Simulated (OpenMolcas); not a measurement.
## C$_{2}$: single-point calculation (part 1 of 2)

C$_{2}$, multiplicity 3, SMILES [C]#[C], computed with MRCI/STO-3G (OpenMolcas 26.06).

The geometry is that of the parent species in another charge or spin state. The geometry comes from this level: GFN2-xTB.

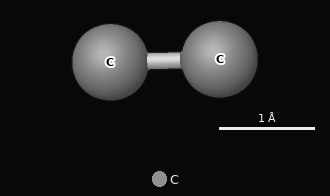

Fig. 1: The structure (ball-and-stick view, seen at a tilt). Bond lengths as drawn: C–C 1.16 Å.

## Results in brief

| quantity | value |
| --- | --- |
| outcome | converged |
| total energy | −74.613379 hartree |
| basis functions | 10 |
| hardware | 1 thread of Arm Neoverse V2, 24 GiB of memory available, shared host |
| wall time | 1.4 s |
| peak memory | 0.37 GiB |

## Input file
```
>>> EXPORT MOLCAS_PRINT=2

&GATEWAY
 BasLib=$CurrDir
 Coord
 2
 angstrom
 C        0.000000       0.000000       0.000000
 C        0.000000       0.000000       1.160760
 Basis=STO-3G
 Group=NoSym

&SEWARD

&RASSCF
 FileOrb=$CurrDir/step2.RasOrb
 Spin=3
 Nactel=2 0 0
 Inactive=5
 Ras2=2
 OrbListing=Nothing
 OrbAppear=Compact

&MOTRA
 LumOrb
 Frozen=2

&GUGA
 Electrons=8
 Spin=3
 Inactive=3
 Active=2
 CIAll=1

&MRCI
 SDCI
```

Run as:
```bash
export MOLCAS_MEM=1860
pymolcas step5.inp > step5.log
```

## Output
```
--- Start Module: gateway ---

                                              &GATEWAY

                       available to each process: 1.9 GB of memory, 1 thread

 Basis Set     1 Label: C.STO-3G
 Basis set is read from library:.
 basistype.tbl is not found

++    Symmetry information:
      ---------------------

                    Character Table for C1

                             E
                    a        1  x, y, xy, Rz, z, xz, Ry, yz, Rx, I
--

++    Basis set information:
      ----------------------

      Basis set label: C.STO-3G.........

      Electronic valence basis set:
      ------------------
      Associated Effective Charge   6.000000 au
      Associated Actual Charge      6.000000 au
      Nuclear Model: Point charge

      Shell  nPrim  nBasis  Cartesian Spherical Contaminant
         s       6       2        X
         p       3       1        X
--

++    Molecular structure info:
      -------------------------

                    ************************************************
                    **** Cartesian Coordinates / bohr, angstrom ****
                    ************************************************

     Center  Label                x              y              z                     x              y              z
        1      C1               0.000000       0.000000       0.000000              0.000000       0.000000       0.000000
        2      C2               0.000000       0.000000       2.193518              0.000000       0.000000       1.160760
--

            Nuclear Potential Energy             16.41198833 au

--- Stop Module: gateway /rc=_RC_ALL_IS_WELL_ ---

--- Start Module: seward ---

                                              &SEWARD

                       available to each process: 1.9 GB of memory, 1 thread

               SEWARD will generate:
                  Multipole Moment integrals up to order  2
                  Kinetic Energy integrals
                  Nuclear Attraction integrals (point charge)
                  One-Electron Hamiltonian integrals
                  Velocity integrals
                  Orbital angular momentum around (  0.0000   0.0000   1.0968 )
                  Velocity quadrupole around (  0.0000   0.0000   1.0968 )
                  Two-Electron Repulsion integrals

                   Integrals are discarded if absolute value <: 1.00E-14
                   Integral cutoff threshold is set to       <: 1.00E-16

            Nuclear Potential Energy             16.41198833 au

      Basis set specifications :
      Symmetry species         a
      Basis functions           10

--- Stop Module: seward /rc=_RC_ALL_IS_WELL_ ---

--- Start Module: rasscf ---

                                              &RASSCF

                       available to each process: 1.9 GB of memory, 1 thread

      Header of the ONEINT file:
      --------------------------

      OrdInt status: non-squared

      Cartesian coordinates in angstrom:
      -----------------------------------------------------
      No.  Label        X            Y            Z
      -----------------------------------------------------
       1   C1         0.00000000   0.00000000   0.00000000
       2   C2         0.00000000   0.00000000   1.16076000
      -----------------------------------------------------
      Nuclear repulsion energy =   16.41198833

++    Wave function specifications:
      -----------------------------

      Number of closed shell electrons          10
      Number of electrons in active shells       2
      Max number of holes in RAS1 space          0
      Max nr of electrons in RAS3 space          0
      Number of inactive orbitals                5
      Number of active orbitals                  2
      Number of secondary orbitals               3
      Spin quantum number                      1.0
      State symmetry                             1
--

++    Orbital specifications:
      -----------------------

      Symmetry species                           1
                                                 a
      Frozen orbitals                            0
      Inactive orbitals                          5
      Active orbitals                            2
      RAS1 orbitals                              0
      RAS2 orbitals                              2
      RAS3 orbitals                              0
      Secondary orbitals                         3
      Deleted orbitals                           0
      Number of basis functions                 10
--

++    CI expansion specifications:
      ----------------------------

      Number of CSFs                             1
      Number of determinants                     1
      Number of root(s) required                 1
      Root chosen for geometry opt.              1
      CI root used                               1

      highest root included in the CI            1
      max. size of the explicit Hamiltonian      1
--

++    Optimization specifications:
      ----------------------------

      RASSCF algorithm: Conventional
      Maximum number of macro iterations       200
      Maximum number of SX iterations          100
      Threshold for RASSCF energy            1.000E-08
      Threshold for max MO rotation          1.000E-01
      Threshold for max BLB element          1.000E-04
      Level shift parameter                  5.000E-01
      Make Quasi-Newton update
--

      The MO-coefficients are taken from the file:
      step2.RasOrb
      Title: RASSCF average (pseudo-natural) orbitals

      Total molecular charge    0.00

      ************************************************************************************************************************
      *                                            Wave function control section                                             *
      ************************************************************************************************************************

                                         RASSCF iterations: Energy and convergence statistics
                                         ----------------------------------------------------

          iter iter root      energy       change     param      element    value   shift minimum  type update hh:mm:ss
 Nr of preliminary CI iterations:   1
        1   1    2    1   -74.48316091    0.00E+00   1.14E-06    3   9 1 -1.56E-06   0.37   0.00    SX    NO    0:00:00
        2   1    2    1   -74.48316091   -5.77E-12   8.94E-07    3   9 1 -6.28E-07   0.37   0.00    SX    NO    0:00:00
        3   1    2    1   -74.48316091   -1.92E-12   7.01E-07    5   7 1  4.38E-07   0.37   0.00    SX    NO    0:00:00
        4   1    2    1   -74.48316091   -1.07E-12  -5.49E-07    5   7 1  3.42E-07   0.37   0.00    SX    NO    0:00:00
      Convergence after  4 iterations
        5   1    2    1   -74.48316091   -6.25E-13  -5.49E-07    5   7 1  2.67E-07   0.37   0.00    SX    NO    0:00:00

      ************************************************************************************************************************
                                                      Wave function printout:
                       occupation of active orbitals, and spin coupling of open shells (u,d: Spin up or down)
      ************************************************************************************************************************

      Note: transformation to natural orbitals
      has been made, which may change the order of the CSFs.

      printout of CI-coefficients larger than  0.05 for root  1
      energy=     -74.483161
      conf/sym  11     Coeff  Weight
             1  uu   1.00000 1.00000

      Natural orbitals and occupation numbers for root  1
      sym 1:   1.000000   1.000000

      ************************************************************************************************************************
      *                                                    Final results                                                     *
      ************************************************************************************************************************

++    Final optimization conditions:
      ------------------------------

      Average CI energy                             -74.48316091
      RASSCF energy for state  1                    -74.48316091
      Super-CI energy                                -0.00000000
      RASSCF energy change                           -0.00000000
      Max change in MO coefficients               3.505E-07
      Max non-diagonal density matrix element    -5.486E-07
      Maximum BLB matrix element                  2.675E-07
      (orbital pair   5,   7 in symmetry   1)
      Norm of electronic gradient            4.807E-07
--

      Final state energy(ies):
      ------------------------

::    RASSCF root number  1 Total energy:    -74.48316091
      Von Neumann Entropy (Root   1) =  1.00000

      Mulliken population analysis for root number:  1
      -----------------------------------------------

++    Molecular charges:
      ------------------

      Mulliken charges per centre
      ---------------------------

                C1      C2
      Total    6.0000  6.0000

      N-E     -0.0000  0.0000

      Total electronic charge=   12.000000

      Total            charge=   -0.000000
--

      Expectation values of various properties for root number:  1
      -----------------------------------------------------------

++    Molecular properties:
      ---------------------

      Charge (e):
                      =   -0.0000
      Dipole Moment (debye):
      Origin of the operator (angstrom)=    0.0000    0.0000    0.5804
                   X=  3.4453E-07               Y=  2.0284E-06               Z= -1.5789E-09           Total=  2.0574E-06
      Quadrupole Moment (debye*angstrom):
      Origin of the operator (angstrom)=    0.0000    0.0000    0.5804
                  XX= -9.9567E+00              XY= -8.4529E-13              XZ=  1.3603E-05              YY= -9.9567E+00
                  YZ= -4.9536E-07              ZZ= -7.9747E+00
      In traceless form (debye*angstrom)
                  XX= -9.9104E-01              XY= -1.2679E-12              XZ=  2.0404E-05              YY= -9.9104E-01
                  YZ= -7.4304E-07              ZZ=  1.9821E+00
--

      Mulliken spin population analysis for root number:  1
      ---------------------------------------------------

++    Molecular charges:
      ------------------

      Mulliken spin population per centre
      ---------------------------

                C1      C2
      Total    1.0000  1.0000

      Total electronic spin=    2.000000
--

      Average orbitals are written to the RASORB file
      Natural orbitals for root   1 are written to the RASORB.1 file
      Spin density orbitals for root   1 are written to the SPDORB.1 file

--- Stop Module: rasscf /rc=_RC_ALL_IS_WELL_ ---

--- Start Module: motra ---

                                               &MOTRA

                       available to each process: 1.9 GB of memory, 1 thread

      *** WARNING: Default frozen orbitals is overwritten by user input.
      *** Default values:   2

      Header of the integral files:

      Header of MO coefficients source file:
      * RASSCF average (pseudo-natural) orbitals

      Cartesian coordinates in angstrom:
      -----------------------------------------------------
      No.  Label        X            Y            Z
      -----------------------------------------------------
       1   C1         0.00000000   0.00000000   0.00000000
       2   C2         0.00000000   0.00000000   1.16076000
      -----------------------------------------------------
      Nuclear repulsion energy =   16.41198833

      Orbital specifications:
      -----------------------

      Symmetry species:              1
      Number of basis functions:    10
      Frozen orbitals:               2
      Deleted orbitals:              0
      Number of orbitals used:       8

       SYMMETRY  BASIS FUNCTIONS       ORBITALS      INTEGRALS   CPU(SEC)  I/O(SEC)
        1 1 1 1   10  10  10  10     8   8   8   8         666       0.00      0.00

       TOTAL CPU TIME(SEC)    0.00TOTAL I/O TIME(SEC)    0.00

--- Stop Module: motra /rc=_RC_ALL_IS_WELL_ ---

--- Start Module: guga ---

                                               &GUGA

                       available to each process: 1.9 GB of memory, 1 thread
```
